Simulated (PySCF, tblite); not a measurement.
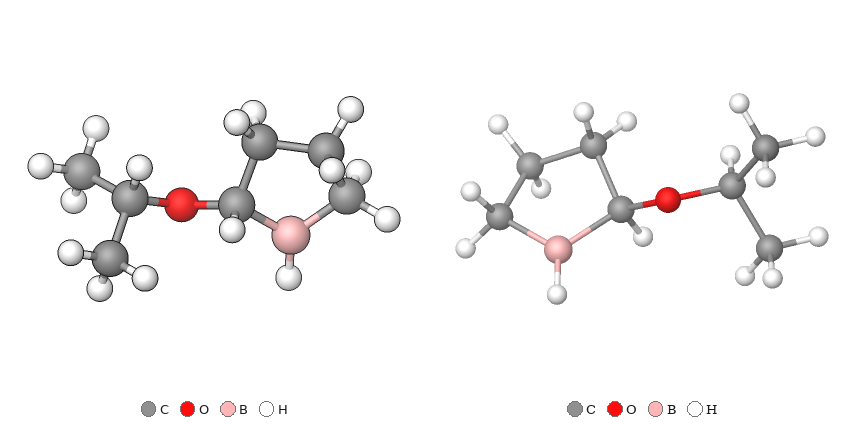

The same structure drawn twice, from different directions.

Computed geometry: GFN2-xTB optimisation. A GFN2-xTB frequency run at this geometry shows a minimum.

> What is the molecular formula?

C7H15BO, 24 atoms: 7 carbon, 15 hydrogen, 1 boron and 1 oxygen.

> What is the point group of this geometry?

C1.

More results for the same structure follow; atom numbers are the same in all pictures, views and colours differ.

**Geometry**

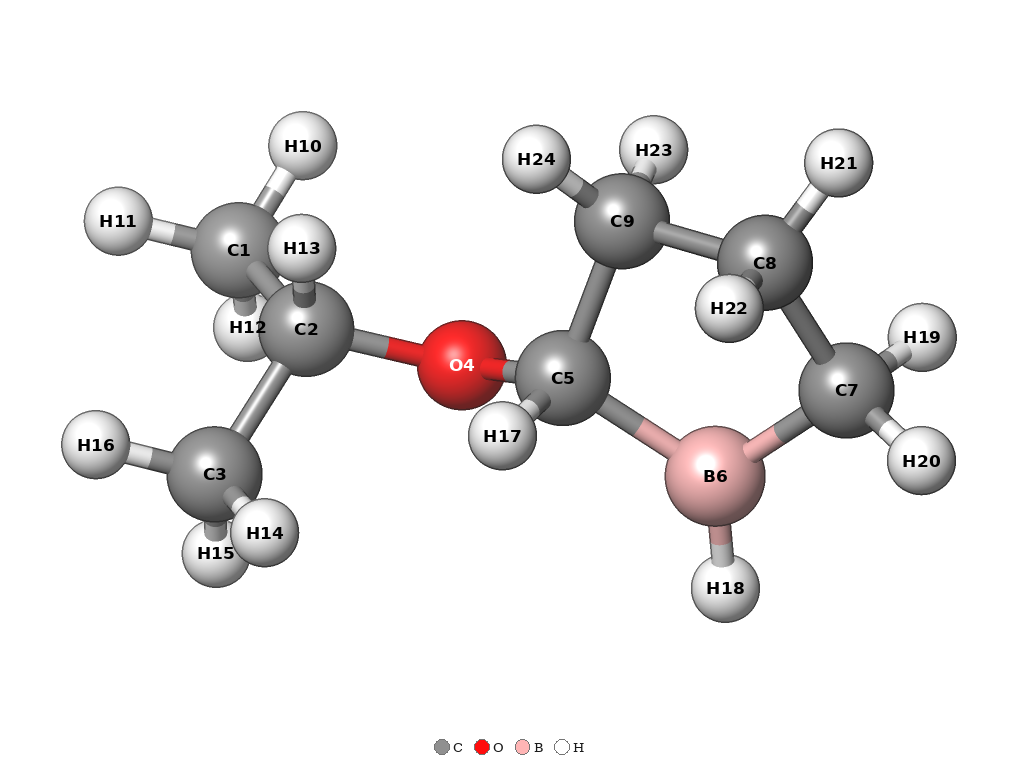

The atoms are numbered. A GFN2-xTB frequency run at this geometry shows a minimum.

> How are the neighbours of atom 5 arranged?

C5 has 4 neighbours (O4 at 1.42, B6 at 1.59, C9 at 1.55, H17 at 1.11 Å); the arrangement is tetrahedral.

> What is the geometry at O4?

O4 has 2 neighbours (C2 at 1.42, C5 at 1.42 Å); the arrangement is bent.

> What is the geometry at C8?

C8 has 4 neighbours (C7 at 1.54, C9 at 1.53, H21 at 1.09, H22 at 1.09 Å); the arrangement is tetrahedral.

> What is the geometry at C7?

C7 has 4 neighbours (B6 at 1.57, C8 at 1.54, H19 at 1.09, H20 at 1.09 Å); the arrangement is tetrahedral.

> What is the dihedral angle B6–C5–C9–C8?

33° in size, that is gauche.

**Quadrupole coupling**

A GFN2-xTB frequency run at this geometry shows a minimum. Electric field gradients from the ground-state density, PBE0/pcSseg-1 (PySCF 2.14.0), non-relativistic apart from any core potentials.

Give the largest field-gradient component, the quadrupole coupling constant and the asymmetry for 17O at O4 (Q = −25.6 mb), 11B at B6 (Q = 40.59 mb).

| atom | V_zz (a.u.) | e²qQ/h (MHz) | η |
| --- | --- | --- | --- |
| O4 | 2.010 | −12.09 | 0.95 |
| B6 | 0.626 | 5.97 | 0.04 |

**Electronic properties**

A GFN2-xTB frequency run at this geometry shows a minimum. Level of theory: PBE0/pcSseg-1, gas phase (PySCF 2.14.0).

> Give the dipole moment at this level.

1.39 D.

> What is the HOMO–LUMO gap?

6.00 eV.

> Estimate the HOMO energy (Kohn–Sham orbital).

−7.00 eV.

**Ring current**

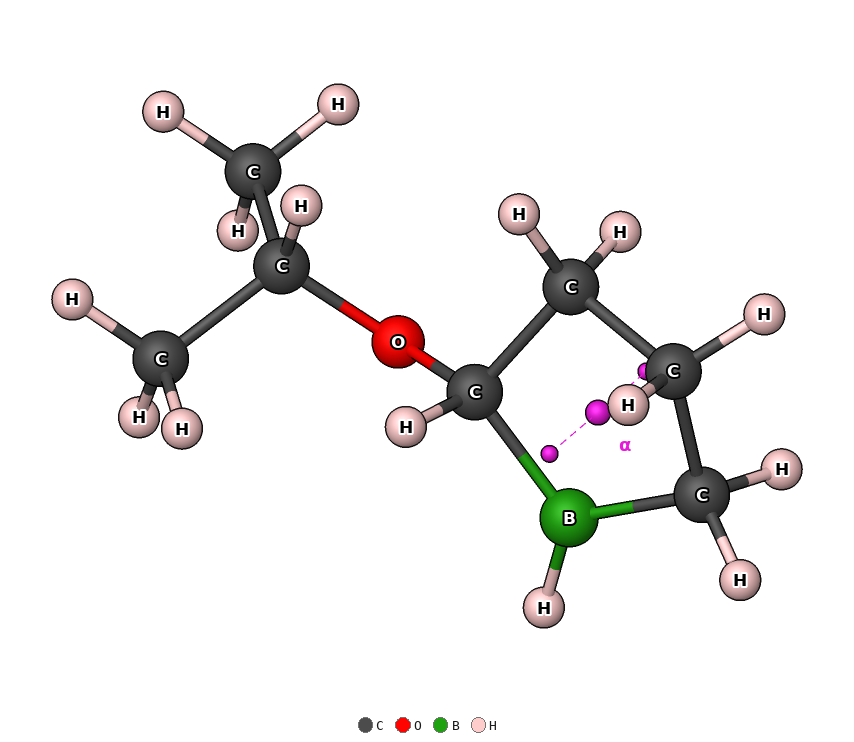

The small points mark where nucleus-independent chemical shifts (NICS) were computed: at the centre of each lettered ring and 1 Å above and below it. A GFN2-xTB frequency run at this geometry shows a minimum. Properties computed with GIAO PBE0/pcSseg-1 NMR shielding, non-relativistic, gas phase (PySCF 2.14.0).

Give NICS(0), NICS(1) and the out-of-plane component NICS(1)zz for each ring (means of the two sides).

```
ring  members  NICS(0)  NICS(1)  NICS(1)zz
   α      C4B     −0.6     −3.4       −2.2
```

Values in ppm.

> What do the values say about the ring currents?

Ring α: weak, as in a non-aromatic ring. NICS is one index among several.

The geometry is semi-empirical. Around B such bond lengths and angles can be off by a tenth of an ångström or more and by several degrees, and values that hang on the shape move with them.

Wall time with 24 atoms in the input: PBE0/pcSseg-1 NMR shielding in PySCF, 89 s, on one thread of Arm Neoverse N1. The hosts were shared with other jobs, which can slow a run.
